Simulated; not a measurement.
```xyz
13
charge 0, multiplicity 1
Si    0.3440   -0.1909   -0.2443
N     1.4133    0.9201    0.5352
H     1.0272   -1.1077   -1.2147
C    -0.4387   -1.2524    1.0763
C    -0.9144    0.8022   -1.2000
H     1.8264    1.6646   -0.0044
H     2.0794    0.5713    1.2067
H    -1.0067   -0.6408    1.7816
H    -1.1168   -1.9854    0.6315
H     0.3179   -1.8054    1.6396
H    -1.4888    1.4488   -0.5321
H    -0.4325    1.4334   -1.9516
H    -1.6105    0.1422   -1.7240
```

Work out the structure from the coordinates.

Formula C2H9NSi. This geometry has Cs symmetry. Coordination, clear cases only: 1 Si tetrahedral; 2 C tetrahedral.

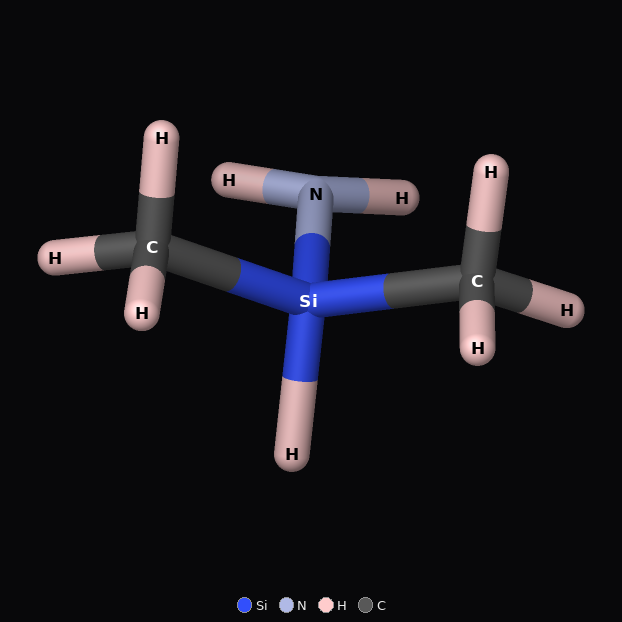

The picture comes from a calculation with the program.

The B97M-V/def2-TZVPP run behind this (13 atoms in its input) needed 5.5 s (wall time) on 4 threads (processor not recorded). The program was a development build.
